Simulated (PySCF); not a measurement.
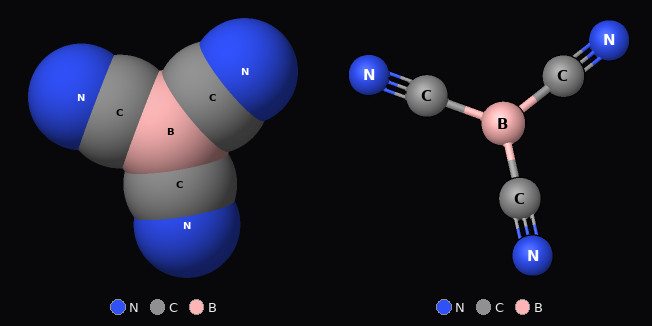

The picture comes from a calculation with PySCF.

Two views of one molecule.

What does the picture show?

Formula C₃BN₃. Its SMILES string is `N#CB(C#N)C#N`. It has no ring. Among its groups: nitrile. The point group is D3h. All atoms lie on one plane. Coordination: 3 C linear; 1 B trigonal planar.

Time and hardware: the PBE0-D3(BJ)/def2-SVP geometry optimisation behind this took 23 s of wall time on one thread of Arm Neoverse V1. Shared host.
